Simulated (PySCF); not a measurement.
**Bi²⁺: atomic calculation**

Bi²⁺, configuration 1s2 2s2 2p6 3s2 3p6 3d10 4s2 4p6 4d10 4f14 5s2 5p6 5d10 6s2 6p1, multiplicity 2. Computed at this level: unrestricted M06-L, aug-cc-pwCVTZ-DK3, spin-free X2C-1e, Gaussian nucleus (PySCF).

The input:
```python
from pyscf import gto, scf, dft, mp, cc
import basis_set_exchange as bse
mol = gto.M(atom="Bi 0 0 0", charge=2, spin=1, symmetry="D2h",
            basis=gto.basis.parse(bse.get_basis("aug-cc-pwCVTZ-DK3", elements=["Bi"], fmt="nwchem")),
            nucmod="G")
mf = dft.UKS(mol, xc="M06L").sfx2c1e()
mf.irrep_nelec = {'Ag': (12, 12), 'B1g': (3, 3), 'B2g': (3, 3), 'B3g': (3, 3), 'Au': (1, 1), 'B1u': (6, 6), 'B2u': (7, 6), 'B3u': (6, 6)}
mf.kernel()
```

The script is an equivalent of what the driver set up; the driver started from orbitals of its own, so the log can be shorter than this script's would be, and it computed the properties (radii, ⟨L²⟩, response) afterwards. It held the occupations shell by shell, which the script's counts by irreducible representation don't always enforce.

Hardware: 1 CPU thread, shared host.

Output (extracts):
```
damping factor = 0
level_shift factor = 0
DIIS = <class 'pyscf.scf.diis.CDIIS'>
diis_start_cycle = 1
diis_space = 10
diis_damp = 0
SCF conv_tol = 1e-09
SCF conv_tol_grad = None
number electrons alpha = 41  beta = 40
XC functionals = M06L
    Y. Zhao and D. G. Truhlar.,  J. Chem. Phys. 125, 194101 (2006)
    Y. Zhao and D. G. Truhlar.,  J. Chem. Phys. 125, 194101 (2006)
    Y. Zhao and D. G. Truhlar.,  Theor. Chem. Acc. 120, 215 (2008)
cycle= 1 E= -21531.6043154093  delta_E= -0.0126  |g|= 0.112  |ddm|= 1.84
cycle= 2 E= -21531.6046273873  delta_E= -0.000312  |g|= 0.074  |ddm|= 0.278
cycle= 3 E= -21531.60489127  delta_E= -0.000264  |g|= 0.0107  |ddm|= 0.0485
cycle= 4 E= -21531.6049053593  delta_E= -1.41e-05  |g|= 0.000632  |ddm|= 0.0124
cycle= 5 E= -21531.6049054745  delta_E= -1.15e-07  |g|= 0.000105  |ddm|= 0.0059
cycle= 6 E= -21531.604905478  delta_E= -3.45e-09  |g|= 1.21e-05  |ddm|= 0.00103
cycle= 7 E= -21531.6049054781  delta_E= -6.91e-11  |g|= 1.53e-06  |ddm|= 0.000177
converged SCF energy = -21531.6049054781  <S^2> = 0.75075187  2S+1 = 2.0007517
```

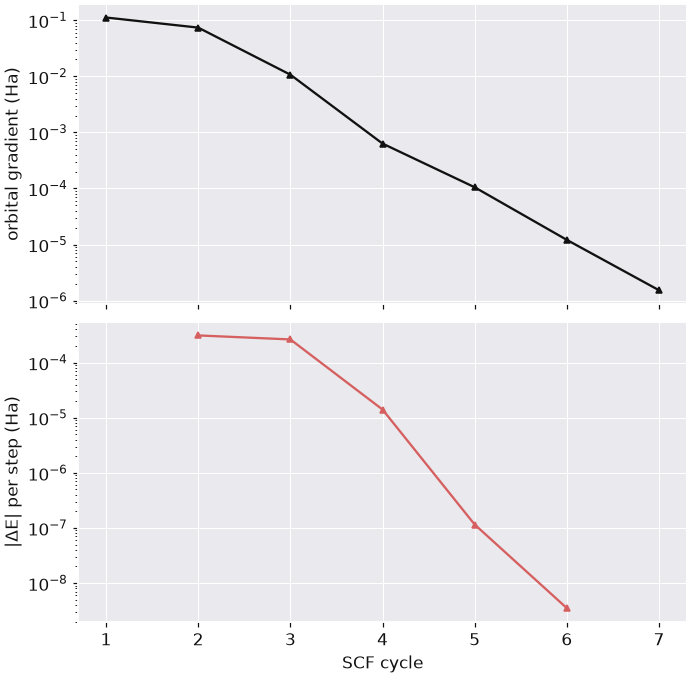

Fig. 1: Convergence: orbital gradient and change of the energy from step to step (the smallest changes aren't drawn) against the SCF cycle. The residual falls at every step. It goes from 0.11 to 1.5×10⁻⁶ in 7 steps.

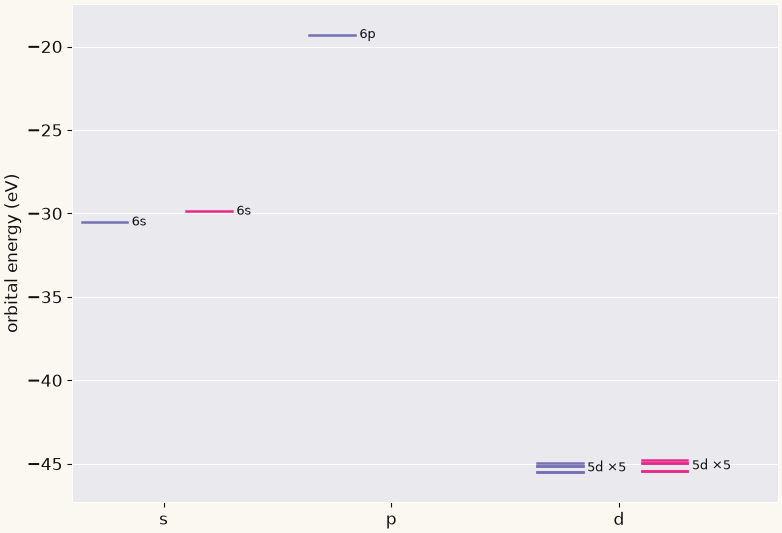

Fig. 2: Orbital energies of the mean field, from the top down to −45.5 eV, by angular momentum, α spin at the left of each column and β at the right; ×n counts the orbitals under one label. The highest filled orbital is 6p α at −19.3 eV, the lowest empty one p α at −18.9 eV.

Summary:

- outcome: converged
- total energy: −21531.6049 hartree
- ⟨S²⟩: 0.751
- ⟨L²⟩: 2.01
- SCF iterations: 7
- CPU time: 17 s (integrals apart)
